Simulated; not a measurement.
# The band structure of WGe₂As₄ monolayer

WGe₂As₄ monolayer; a = 3.584 Å in the plane. These bands were computed with PBEsol (a plane-wave cutoff of 420 eV and 12 × 12 × 1 k-points). Zero is the top of the valence band.

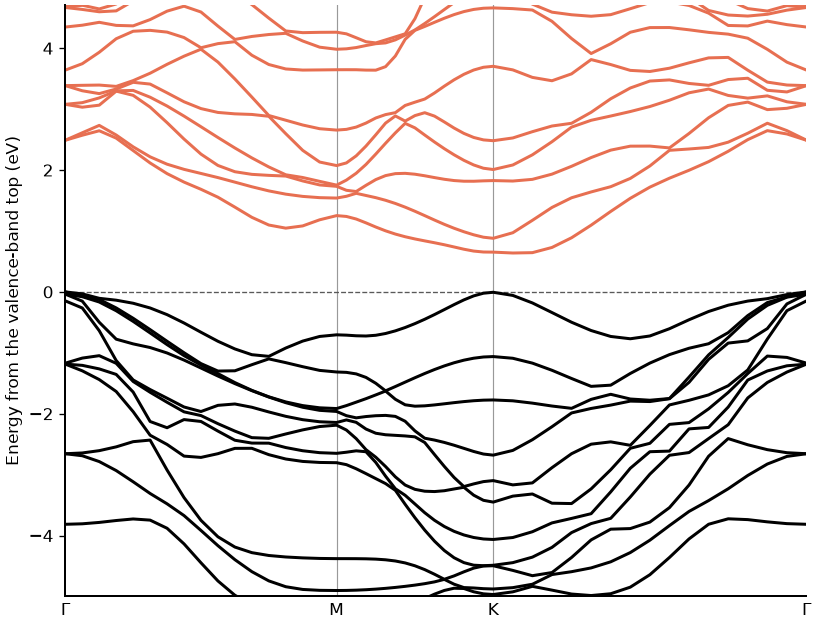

On the lines shown, the highest filled state is at Γ, the lowest empty one between K and Γ (about 6 % of the way from K). The gap between them is 0.64 eV and indirect; the smallest vertical gap is 0.66 eV, at K. Another maximum, at K, lies only 6 meV lower. Spin–orbit coupling is left out.

```
point  highest filled (eV)  lowest empty (eV)  difference (eV)
    Γ                 0.00               2.49             2.49
    M                −0.70               1.25             1.96
    K                −0.01               0.65             0.66
```

Run time: 41 s on 4 threads of Intel Xeon Platinum 8488C (Sapphire Rapids), shared host (SCF, bands and DOS, PBEsol-D3(BJ), Ge2As4W, 7 atoms, k-mesh 12×12×1, cutoff 420 eV).
